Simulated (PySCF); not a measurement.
# C3H3BrN2: NMR shieldings, spin-spin couplings, relativistic core levels

Wanted: NMR shieldings, spin-spin couplings, relativistic core levels for C3H3BrN2 (`Brc1cn[nH]c1`).

Programs: PySCF 2.14.0, with routines of our own; each step states its level. All values are computed. Atoms count from 0.

## 1. The system as given

9 atoms, charge 0, multiplicity 1; geometry from: GFN2-xTB.

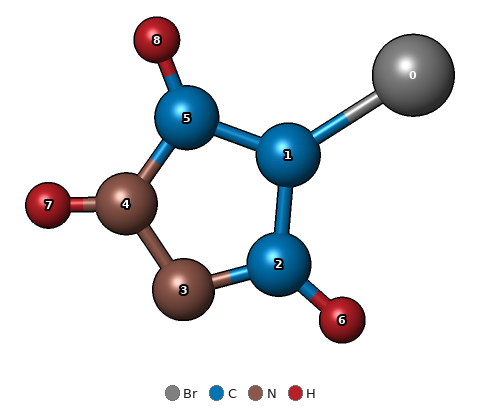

The starting geometry (bromine grey, carbon blue, nitrogen brown, hydrogen red).

## 2. Optimising the geometry at PBE0-D3(BJ)/def2-SVP

The job: settings as JSON, then the geometry in Å.

```
{"job": {"xc": "PBE0", "basis": "def2-SVP", "d3": "d3bj", "grid": 1, "maxiter": 30, "shake": 0.01, "kind": "geom"}, "charge": 0, "multiplicity": 1}
Br     2.790750     0.210830     0.224260
C      0.905200    -0.004460     0.066960
C      0.181880    -1.212320    -0.020010
N     -1.053900    -0.967630    -0.111290
N     -1.227890     0.344300    -0.103080
C     -0.048610     0.996520     0.011060
H      0.594700    -2.211330    -0.000920
H     -2.129480     0.763900    -0.161270
H      0.045160     2.063040     0.060550
```

Started as:

```bash
OMP_NUM_THREADS=1 python heavy_run.py task.json out
```

This one command runs all jobs of the session in turn.

What it wrote:

```text
step   0  E = -2798.72784173  max force = 0.085946
step   1  E = -2798.73370130  max force = 0.014686
step   2  E = -2798.73396345  max force = 0.006837
step   3  E = -2798.73393329  max force = 0.006801
step   4  E = -2798.73404359  max force = 0.001356
step   5  E = -2798.73404080  max force = 0.001236
step   6  E = -2798.73405051  max force = 0.000288
optimisation converged
```

Run time: 35 s. Hardware: 1 thread of Arm Neoverse V2, shared host; peak memory 0.5 GiB.

The steps of the relaxation:

| step | energy from step 0 (eV) | largest force component (eV/Å) |
| --- | --- | --- |
| 0 | 0.0000 | 4.4195 |
| 1 | -0.1594 | 0.7552 |
| 2 | -0.1666 | 0.3516 |
| 3 | -0.1658 | 0.3497 |
| 4 | -0.1688 | 0.0697 |
| 5 | -0.1687 | 0.0636 |
| 6 | -0.1689 | 0.0148 |

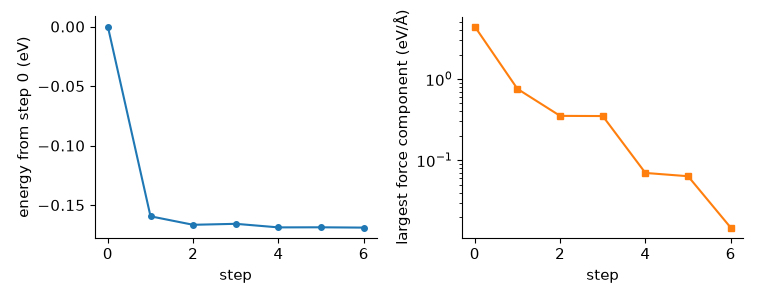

Energy and force, step by step.

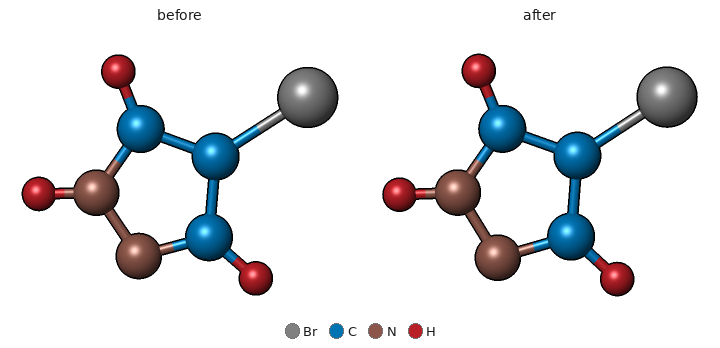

The geometry before (left) and after (right).

Close pairs (by a distance rule), those that changed most:

| bond | before (Å) | after (Å) | change (Å) |
| --- | --- | --- | --- |
| C2–N3 | 1.263 | 1.324 | +0.061 |
| Br0–C1 | 1.904 | 1.862 | -0.042 |
| N4–H7 | 0.996 | 1.012 | +0.016 |
| C5–H8 | 1.072 | 1.087 | +0.015 |
| C2–H6 | 1.081 | 1.089 | +0.008 |
| N3–N4 | 1.323 | 1.328 | +0.004 |
| C1–C2 | 1.411 | 1.413 | +0.002 |
| C1–C5 | 1.384 | 1.382 | -0.001 |

The end geometry stands in the next job.

| at the end point | value |
| --- | --- |
| point group (found at 0.08 Å tolerance) | Cs |
| rotational constants (GHz, main isotopes) | 9.575, 1.271, 1.122 |
| dipole moment (D) | 2.54 |

## 3. NMR shieldings: PBE0/pcJ-1 Br:dyall-v2z, spin–orbit

The job: settings as JSON, then the geometry in Å.

```
{"job": {"kind": "hnmr", "xc": "PBE0", "basis": {"default": "pcJ-1", "Br": "dyall-v2z"}, "rel": "so"}, "charge": 0, "multiplicity": 1}
Br     1.542773    -0.908469    -0.380714
C     -0.301769    -1.133695    -0.500622
C     -1.020529    -2.346771    -0.591863
N     -2.322565    -2.114949    -0.661213
N     -2.443378    -0.793589    -0.617943
C     -1.263199    -0.140656    -0.520623
H     -0.630170    -3.362942    -0.607631
H     -3.366018    -0.379618    -0.657655
H     -1.183576     0.942391    -0.473577
```

With the program's defaults for keys left out, this is: PBE0/pcJ-1 Br:dyall-v2z GIAO NMR shielding, X2C with spin-orbit coupling, screened-nuclear two-electron part, Gaussian nuclei, gas phase.

What it wrote:

```text
spin-free SCF
coarse grid: 40528 points
cycle   1  E = -2831.4383936966  dE =  1.087e+00  |g| = 3.689e-01  |ddm| = 3.012e+00
cycle   2  E = -2831.4280603965  dE =  1.033e-02  |g| = 3.974e-01  |ddm| = 7.236e-01
cycle   3  E = -2831.4586282787  dE = -3.057e-02  |g| = 1.337e-01  |ddm| = 4.104e-01
cycle   4  E = -2831.4621166143  dE = -3.488e-03  |g| = 3.441e-02  |ddm| = 1.048e-01
cycle   5  E = -2831.4623573493  dE = -2.407e-04  |g| = 1.130e-02  |ddm| = 3.170e-02
cycle   6  E = -2831.4623855557  dE = -2.821e-05  |g| = 2.261e-03  |ddm| = 1.013e-02
cycle   7  E = -2831.4623865620  dE = -1.006e-06  |g| = 9.204e-04  |ddm| = 2.549e-03
final grid: 84800 points
cycle   8  E = -2831.4625590544  dE =  2.861e-07  |g| = 1.637e-03  |ddm| = 2.547e-03
cycle   9  E = -2831.4625577083  dE =  1.346e-06  |g| = 2.881e-03  |ddm| = 3.873e-03
cycle  10  E = -2831.4625596026  dE = -1.894e-06  |g| = 2.925e-04  |ddm| = 2.569e-03
cycle  11  E = -2831.4625596169  dE = -1.426e-08  |g| = 1.624e-04  |ddm| = 3.979e-04
cycle  12  E = -2831.4625596224  dE = -5.565e-09  |g| = 2.960e-05  |ddm| = 1.350e-04
converged SCF energy = -2831.4625596224
two-component SCF
cycle   1  E = -2831.3957471606  dE = -2.831e+03  |FDS-SDF| = 2.194e+01
cycle   2  E = -2831.5404450143  dE = -1.447e-01  |FDS-SDF| = 9.657e-02
cycle   3  E = -2831.5405748927  dE = -1.299e-04  |FDS-SDF| = 4.026e-03
cycle   4  E = -2831.5405840552  dE = -9.162e-06  |FDS-SDF| = 1.875e-03
cycle   5  E = -2831.5405852337  dE = -1.179e-06  |FDS-SDF| = 9.392e-04
cycle   6  E = -2831.5405857178  dE = -4.842e-07  |FDS-SDF| = 1.546e-04
cycle   7  E = -2831.5405857341  dE = -1.626e-08  |FDS-SDF| = 1.123e-04
cycle   8  E = -2831.5405857373  dE = -3.173e-09  |FDS-SDF| = 2.075e-05
converged, E = -2831.5405857373

Field gradients (au) and densities at the nuclei (bohr^-3)
atom        Vxx        Vyy        Vzz        centre      nuclear mean
  0 Br    -4.2611    -4.3276     8.5886      40817.296      40757.543
  1 C     -0.0605    -0.2117     0.2722        125.834        125.832
  2 C      0.0027     0.1358    -0.1384        125.884        125.882
  3 N      0.1992     0.7949    -0.9941        204.881        204.876
  4 N      0.2172     0.4933    -0.7105        204.192        204.186
  5 C      0.0595     0.1264    -0.1860        125.847        125.844
  6 H     -0.1385    -0.1640     0.3024          0.469          0.469
  7 H     -0.1577    -0.2213     0.3789          0.466          0.466
  8 H     -0.1363    -0.1690     0.3053          0.465          0.465
without picture change
  0 Br                           8.8783                     66240.548

Core orbital energies (eV)
atom   shell        mean    spread
  0 Br 1s       -13364.852   0.000
  0 Br 2s        -1754.173   0.000
  0 Br 3s         -247.187   0.000
  0 Br 4s          -22.739   0.000
  0 Br 2p1/2     -1577.795   0.000
  0 Br 2p3/2     -1530.444   0.073
  0 Br 3p1/2      -185.483   0.000
  0 Br 3p3/2      -178.540   0.248
  0 Br 3d3/2       -71.558   0.277
  0 Br 3d5/2       -70.464   0.374

Shielding tensors (ppm)
atom      isotropic    diamagn.    paramagn.     s11        s22        s33       span
  0 Br     2631.90     2987.91     -356.01    2164.36    2526.21    3205.14    1040.78
  1 C        83.13      247.72     -164.59       0.02     102.52     146.85     146.83
  2 C        39.68      248.18     -208.50     -46.06      43.71     121.39     167.46
  3 N       -75.13      323.35     -398.48    -326.12     -86.41     187.16     513.28
  4 N        46.92      328.24     -281.32     -65.55      71.72     134.59     200.14
  5 C        53.09      250.17     -197.08     -27.10      52.04     134.34     161.44
  6 H        23.75       27.05       -3.31      20.49      23.02      27.73       7.24
  7 H        22.28       30.82       -8.53      16.84      22.57      27.43      10.59
  8 H        23.86       29.96       -6.10      20.85      24.13      26.60       5.76
```

Run time: 2.1 min. Hardware: 1 thread of Arm Neoverse V2, shared host; peak memory 1.4 GiB.

Key values:

| quantity | value |
| --- | --- |
| energy from spin-orbit coupling | -0.0780 Eh |

## 4. Spin-spin couplings: PBE0/pcJ-1 Br:dyall-v2z, spin–orbit

The job, as its differences from that of step 3:

```diff
@@ -1,2 +1,2 @@
-{"job": {"kind": "hnmr", "xc": "PBE0", "basis": {"default": "pcJ-1", "Br": "dyall-v2z"}, "rel": "so"}, "charge": 0, "multiplicity": 1}
+{"job": {"kind": "hj", "xc": "PBE0", "basis": {"default": "pcJ-1", "Br": "dyall-v2z"}, "rel": "so", "atoms": [0]}, "charge": 0, "multiplicity": 1}
 Br     1.542773    -0.908469    -0.380714
```

Method: PBE0/pcJ-1 Br:dyall-v2z indirect spin-spin coupling, X2C with spin-orbit coupling, screened-nuclear two-electron part, Gaussian nuclei, gas phase.

What it wrote:

```text
spin-free SCF
coarse grid: 40528 points
cycle   1  E = -2831.4383936966  dE =  1.087e+00  |g| = 3.689e-01  |ddm| = 3.012e+00
cycle   2  E = -2831.4280603965  dE =  1.033e-02  |g| = 3.974e-01  |ddm| = 7.236e-01
cycle   3  E = -2831.4586282787  dE = -3.057e-02  |g| = 1.337e-01  |ddm| = 4.104e-01
cycle   4  E = -2831.4621166143  dE = -3.488e-03  |g| = 3.441e-02  |ddm| = 1.048e-01
cycle   5  E = -2831.4623573493  dE = -2.407e-04  |g| = 1.130e-02  |ddm| = 3.170e-02
cycle   6  E = -2831.4623855557  dE = -2.821e-05  |g| = 2.261e-03  |ddm| = 1.013e-02
cycle   7  E = -2831.4623865620  dE = -1.006e-06  |g| = 9.204e-04  |ddm| = 2.549e-03
final grid: 84800 points
cycle   8  E = -2831.4625590544  dE =  2.861e-07  |g| = 1.637e-03  |ddm| = 2.547e-03
cycle   9  E = -2831.4625577083  dE =  1.346e-06  |g| = 2.881e-03  |ddm| = 3.873e-03
cycle  10  E = -2831.4625596026  dE = -1.894e-06  |g| = 2.925e-04  |ddm| = 2.569e-03
cycle  11  E = -2831.4625596169  dE = -1.426e-08  |g| = 1.624e-04  |ddm| = 3.979e-04
cycle  12  E = -2831.4625596224  dE = -5.565e-09  |g| = 2.960e-05  |ddm| = 1.350e-04
converged SCF energy = -2831.4625596224
two-component SCF
cycle   1  E = -2831.3957471606  dE = -2.831e+03  |FDS-SDF| = 2.194e+01
cycle   2  E = -2831.5404450143  dE = -1.447e-01  |FDS-SDF| = 9.657e-02
cycle   3  E = -2831.5405748927  dE = -1.299e-04  |FDS-SDF| = 4.026e-03
cycle   4  E = -2831.5405840552  dE = -9.162e-06  |FDS-SDF| = 1.875e-03
cycle   5  E = -2831.5405852337  dE = -1.179e-06  |FDS-SDF| = 9.392e-04
cycle   6  E = -2831.5405857178  dE = -4.842e-07  |FDS-SDF| = 1.546e-04
cycle   7  E = -2831.5405857341  dE = -1.626e-08  |FDS-SDF| = 1.123e-04
cycle   8  E = -2831.5405857373  dE = -3.173e-09  |FDS-SDF| = 2.075e-05
converged, E = -2831.5405857373

Indirect spin-spin couplings
  i        j     bonds      J/Hz   K/1e19 T2/J   anisotropy/Hz
  0  79Br   1  13C    1     -195.16     -256.95       177.2
  0  79Br   2  13C    2       -4.74       -6.24        50.8
  0  79Br   3  15N    3        5.53      -18.07        -6.7
  0  79Br   4  15N    3        2.68       -8.76       -15.9
  0  79Br   5  13C    2        1.17        1.54        66.7
  0  79Br   6   1H    3       -1.02       -0.34         5.1
  0  79Br   7   1H    4       -2.07       -0.69         7.8
  0  79Br   8   1H    3       -1.28       -0.42         7.3
```

Wall time 1.8 min (1 thread of Arm Neoverse V2, shared host); peak memory 1.1 GiB.

From this job:

| quantity | value |
| --- | --- |
| energy from spin-orbit coupling | -0.0780 Eh |

## 5. Relativistic core levels: PBE0/pcJ-1 Br:dyall-v2z, spin–orbit

The job, as its differences from that of step 4:

```diff
@@ -1,2 +1,2 @@
-{"job": {"kind": "hj", "xc": "PBE0", "basis": {"default": "pcJ-1", "Br": "dyall-v2z"}, "rel": "so", "atoms": [0]}, "charge": 0, "multiplicity": 1}
+{"job": {"kind": "hxps", "xc": "PBE0", "basis": {"default": "pcJ-1", "Br": "dyall-v2z"}, "rel": "so", "holes": [[0, "3d"]]}, "charge": 0, "multiplicity": 1}
 Br     1.542773    -0.908469    -0.380714
```

Method: PBE0/pcJ-1 Br:dyall-v2z core ionisation, delta-SCF with one localised hole, X2C with spin-orbit coupling, screened-nuclear two-electron part, Gaussian nuclei, gas phase.

What it wrote:

```text
spin-free SCF
coarse grid: 40528 points
cycle   1  E = -2831.4383936966  dE =  1.087e+00  |g| = 3.689e-01  |ddm| = 3.012e+00
cycle   2  E = -2831.4280603965  dE =  1.033e-02  |g| = 3.974e-01  |ddm| = 7.236e-01
cycle   3  E = -2831.4586282787  dE = -3.057e-02  |g| = 1.337e-01  |ddm| = 4.104e-01
cycle   4  E = -2831.4621166143  dE = -3.488e-03  |g| = 3.441e-02  |ddm| = 1.048e-01
cycle   5  E = -2831.4623573493  dE = -2.407e-04  |g| = 1.130e-02  |ddm| = 3.170e-02
cycle   6  E = -2831.4623855557  dE = -2.821e-05  |g| = 2.261e-03  |ddm| = 1.013e-02
cycle   7  E = -2831.4623865620  dE = -1.006e-06  |g| = 9.204e-04  |ddm| = 2.549e-03
final grid: 84800 points
cycle   8  E = -2831.4625590544  dE =  2.861e-07  |g| = 1.637e-03  |ddm| = 2.547e-03
cycle   9  E = -2831.4625577083  dE =  1.346e-06  |g| = 2.881e-03  |ddm| = 3.873e-03
cycle  10  E = -2831.4625596026  dE = -1.894e-06  |g| = 2.925e-04  |ddm| = 2.569e-03
cycle  11  E = -2831.4625596169  dE = -1.426e-08  |g| = 1.624e-04  |ddm| = 3.979e-04
cycle  12  E = -2831.4625596224  dE = -5.565e-09  |g| = 2.960e-05  |ddm| = 1.350e-04
converged SCF energy = -2831.4625596224
two-component SCF
cycle   1  E = -2831.3957471606  dE = -2.831e+03  |FDS-SDF| = 2.194e+01
cycle   2  E = -2831.5404450143  dE = -1.447e-01  |FDS-SDF| = 9.657e-02
cycle   3  E = -2831.5405748927  dE = -1.299e-04  |FDS-SDF| = 4.026e-03
cycle   4  E = -2831.5405840552  dE = -9.162e-06  |FDS-SDF| = 1.875e-03
cycle   5  E = -2831.5405852337  dE = -1.179e-06  |FDS-SDF| = 9.392e-04
cycle   6  E = -2831.5405857178  dE = -4.842e-07  |FDS-SDF| = 1.546e-04
cycle   7  E = -2831.5405857341  dE = -1.626e-08  |FDS-SDF| = 1.123e-04
cycle   8  E = -2831.5405857373  dE = -3.173e-09  |FDS-SDF| = 2.075e-05
converged, E = -2831.5405857373

Field gradients (au) and densities at the nuclei (bohr^-3)
atom        Vxx        Vyy        Vzz        centre      nuclear mean
  0 Br    -4.2611    -4.3276     8.5886      40817.296      40757.543
  1 C     -0.0605    -0.2117     0.2722        125.834        125.832
  2 C      0.0027     0.1358    -0.1384        125.884        125.882
  3 N      0.1992     0.7949    -0.9941        204.881        204.876
  4 N      0.2172     0.4933    -0.7105        204.192        204.186
  5 C      0.0595     0.1264    -0.1860        125.847        125.844
  6 H     -0.1385    -0.1640     0.3024          0.469          0.469
  7 H     -0.1577    -0.2213     0.3789          0.466          0.466
  8 H     -0.1363    -0.1690     0.3053          0.465          0.465
without picture change
  0 Br                           8.8783                     66240.548

Core orbital energies (eV)
atom   shell        mean    spread
  0 Br 1s       -13364.852   0.000
  0 Br 2s        -1754.173   0.000
  0 Br 3s         -247.187   0.000
  0 Br 4s          -22.739   0.000
  0 Br 2p1/2     -1577.795   0.000
  0 Br 2p3/2     -1530.444   0.073
  0 Br 3p1/2      -185.483   0.000
  0 Br 3p3/2      -178.540   0.248
  0 Br 3d3/2       -71.558   0.277
  0 Br 3d5/2       -70.464   0.374

hole in 3d5/2 of atom 0
cycle   1  E = -2828.3769046954  dE = -2.828e+03  |FDS-SDF| = 2.201e+00
cycle   2  E = -2828.4791019668  dE = -1.022e-01  |FDS-SDF| = 2.188e+00
cycle   3  E = -2828.7323952991  dE = -2.533e-01  |FDS-SDF| = 1.863e-01
cycle   4  E = -2828.7333536554  dE = -9.584e-04  |FDS-SDF| = 1.482e-01
cycle   5  E = -2828.7381170888  dE = -4.763e-03  |FDS-SDF| = 1.994e-02
cycle   6  E = -2828.7382040112  dE = -8.692e-05  |FDS-SDF| = 6.428e-03
cycle   7  E = -2828.7382155764  dE = -1.157e-05  |FDS-SDF| = 9.793e-04
cycle   8  E = -2828.7382164167  dE = -8.403e-07  |FDS-SDF| = 5.410e-04
cycle   9  E = -2828.7382165423  dE = -1.255e-07  |FDS-SDF| = 2.173e-04
cycle  10  E = -2828.7382165656  dE = -2.330e-08  |FDS-SDF| = 3.877e-05
converged, E = -2828.7382165656

Core binding energies (eV)
atom   line    delta-SCF   -orbital   splitting
  0 Br 3d5/2      76.177      70.46     1.094
```

Run time: 79 s. Hardware: 1 thread of Arm Neoverse V2, shared host; peak memory 1.2 GiB.

Key values:

| quantity | value |
| --- | --- |
| energy from spin-orbit coupling | -0.0780 Eh |

## 6. NMR shieldings: PBE0/pcJ-1 Br:dyall-v2z, non-relativistic

The job, as its differences from that of step 5:

```diff
@@ -1,2 +1,2 @@
-{"job": {"kind": "hxps", "xc": "PBE0", "basis": {"default": "pcJ-1", "Br": "dyall-v2z"}, "rel": "so", "holes": [[0, "3d"]]}, "charge": 0, "multiplicity": 1}
+{"job": {"kind": "hnmr", "xc": "PBE0", "basis": {"default": "pcJ-1", "Br": "dyall-v2z"}, "rel": "nr"}, "charge": 0, "multiplicity": 1}
 Br     1.542773    -0.908469    -0.380714
```

Level: PBE0/pcJ-1 Br:dyall-v2z GIAO NMR shielding, non-relativistic, Gaussian nuclei, gas phase.

What it wrote:

```text
non-relativistic SCF
coarse grid: 40528 points
cycle   1  E = -2799.1621680685  dE = -2.022e+01  |g| = 2.231e+00  |ddm| = 3.082e+00
cycle   2  E = -2799.1572915660  dE =  4.877e-03  |g| = 9.600e-01  |ddm| = 7.426e-01
cycle   3  E = -2799.1695809201  dE = -1.229e-02  |g| = 5.580e-01  |ddm| = 6.766e-01
cycle   4  E = -2799.2050932011  dE = -3.551e-02  |g| = 1.908e-01  |ddm| = 4.481e-01
cycle   5  E = -2799.2126057601  dE = -7.513e-03  |g| = 2.071e-02  |ddm| = 1.457e-01
cycle   6  E = -2799.2126647465  dE = -5.899e-05  |g| = 8.392e-03  |ddm| = 2.385e-02
cycle   7  E = -2799.2126809311  dE = -1.618e-05  |g| = 2.532e-03  |ddm| = 8.042e-03
cycle   8  E = -2799.2126820825  dE = -1.151e-06  |g| = 8.411e-04  |ddm| = 2.738e-03
final grid: 84800 points
cycle   9  E = -2799.2127043785  dE =  3.448e-07  |g| = 1.501e-03  |ddm| = 1.947e-03
cycle  10  E = -2799.2127029244  dE =  1.454e-06  |g| = 2.940e-03  |ddm| = 3.484e-03
cycle  11  E = -2799.2127048888  dE = -1.964e-06  |g| = 1.837e-04  |ddm| = 2.350e-03
cycle  12  E = -2799.2127048963  dE = -7.539e-09  |g| = 1.924e-05  |ddm| = 1.580e-04
converged SCF energy = -2799.2127048963
check of the scalar solution
cycle   1  E = -2799.2127048964  dE = -2.799e+03  |FDS-SDF| = 1.924e-05
cycle   2  E = -2799.2127048963  dE =  7.185e-11  |FDS-SDF| = 2.140e-05
converged, E = -2799.2127048963

Field gradients (au) and densities at the nuclei (bohr^-3)
atom        Vxx        Vyy        Vzz        centre      nuclear mean
  0 Br    -3.9919    -4.0543     8.0462      29275.460      29251.633
  1 C     -0.0618    -0.2113     0.2731        125.258        125.255
  2 C      0.0022     0.1367    -0.1389        125.311        125.309
  3 N      0.2011     0.7942    -0.9953        203.591        203.585
  4 N      0.2160     0.4928    -0.7088        202.909        202.903
  5 C      0.0609     0.1254    -0.1862        125.275        125.272
  6 H     -0.1385    -0.1640     0.3025          0.469          0.469
  7 H     -0.1578    -0.2214     0.3792          0.466          0.466
  8 H     -0.1363    -0.1691     0.3054          0.465          0.465

Core orbital energies (eV)
atom   shell        mean    spread
  0 Br 1s       -13148.506   0.000
  0 Br 2s        -1704.000   0.000
  0 Br 3s         -238.824   0.000
  0 Br 4s          -22.123   0.000
  0 Br 2p        -1534.459   0.109
  0 Br 3p         -179.056   0.376
  0 Br 3d          -72.578   0.412

Shielding tensors (ppm)
atom      isotropic    diamagn.    paramagn.     s11        s22        s33       span
  0 Br     2320.22     3123.85     -803.63    1827.12    2182.04    2951.50    1124.38
  1 C        67.42      248.43     -181.01      -2.36      78.92     125.71     128.07
  2 C        38.62      249.00     -210.38     -47.42      42.24     121.02     168.44
  3 N       -76.99      324.79     -401.78    -328.50     -88.45     185.97     514.47
  4 N        45.70      329.72     -284.02     -66.63      69.53     134.18     200.81
  5 C        52.21      250.94     -198.72     -28.83      50.83     134.64     163.47
  6 H        23.84       27.03       -3.19      20.56      23.06      27.89       7.33
  7 H        22.29       30.82       -8.53      16.67      22.69      27.49      10.82
  8 H        23.95       29.91       -5.97      20.89      24.11      26.83       5.94
```

Wall time 38 s (1 thread of Arm Neoverse V2, shared host); peak memory 1.2 GiB.

## 7. Spin-spin couplings: PBE0/pcJ-1 Br:dyall-v2z, non-relativistic

The job, as its differences from that of step 6:

```diff
@@ -1,2 +1,2 @@
-{"job": {"kind": "hnmr", "xc": "PBE0", "basis": {"default": "pcJ-1", "Br": "dyall-v2z"}, "rel": "nr"}, "charge": 0, "multiplicity": 1}
+{"job": {"kind": "hj", "xc": "PBE0", "basis": {"default": "pcJ-1", "Br": "dyall-v2z"}, "rel": "nr", "atoms": [0]}, "charge": 0, "multiplicity": 1}
 Br     1.542773    -0.908469    -0.380714
```

Level: PBE0/pcJ-1 Br:dyall-v2z indirect spin-spin coupling, non-relativistic, Gaussian nuclei, gas phase.

What it wrote:

```text
non-relativistic SCF
coarse grid: 40528 points
cycle   1  E = -2799.1621680685  dE = -2.022e+01  |g| = 2.231e+00  |ddm| = 3.082e+00
cycle   2  E = -2799.1572915660  dE =  4.877e-03  |g| = 9.600e-01  |ddm| = 7.426e-01
cycle   3  E = -2799.1695809201  dE = -1.229e-02  |g| = 5.580e-01  |ddm| = 6.766e-01
cycle   4  E = -2799.2050932011  dE = -3.551e-02  |g| = 1.908e-01  |ddm| = 4.481e-01
cycle   5  E = -2799.2126057601  dE = -7.513e-03  |g| = 2.071e-02  |ddm| = 1.457e-01
cycle   6  E = -2799.2126647465  dE = -5.899e-05  |g| = 8.392e-03  |ddm| = 2.385e-02
cycle   7  E = -2799.2126809311  dE = -1.618e-05  |g| = 2.532e-03  |ddm| = 8.042e-03
cycle   8  E = -2799.2126820825  dE = -1.151e-06  |g| = 8.411e-04  |ddm| = 2.738e-03
final grid: 84800 points
cycle   9  E = -2799.2127043785  dE =  3.448e-07  |g| = 1.501e-03  |ddm| = 1.947e-03
cycle  10  E = -2799.2127029244  dE =  1.454e-06  |g| = 2.940e-03  |ddm| = 3.484e-03
cycle  11  E = -2799.2127048888  dE = -1.964e-06  |g| = 1.837e-04  |ddm| = 2.350e-03
cycle  12  E = -2799.2127048963  dE = -7.539e-09  |g| = 1.924e-05  |ddm| = 1.580e-04
converged SCF energy = -2799.2127048963
two-component SCF
cycle   1  E = -2799.2127048963  dE = -2.799e+03  |FDS-SDF| = 1.924e-05
cycle   2  E = -2799.2127048963  dE = -2.274e-12  |FDS-SDF| = 2.140e-05
converged, E = -2799.2127048963

Indirect spin-spin couplings
  i        j     bonds      J/Hz   K/1e19 T2/J   anisotropy/Hz
  0  79Br   1  13C    1     -177.00     -233.04       215.5
  0  79Br   2  13C    2       -2.79       -3.67        48.3
  0  79Br   3  15N    3        5.18      -16.91        -7.1
  0  79Br   4  15N    3        2.47       -8.05       -16.9
  0  79Br   5  13C    2        2.95        3.89        63.5
  0  79Br   6   1H    3       -0.94       -0.31         4.8
  0  79Br   7   1H    4       -1.93       -0.64         8.0
  0  79Br   8   1H    3       -1.19       -0.39         7.0
```

Wall time 74 s (1 thread of Arm Neoverse V2, shared host); peak memory 1 GiB.

(Part 1 of 2 ends here.)
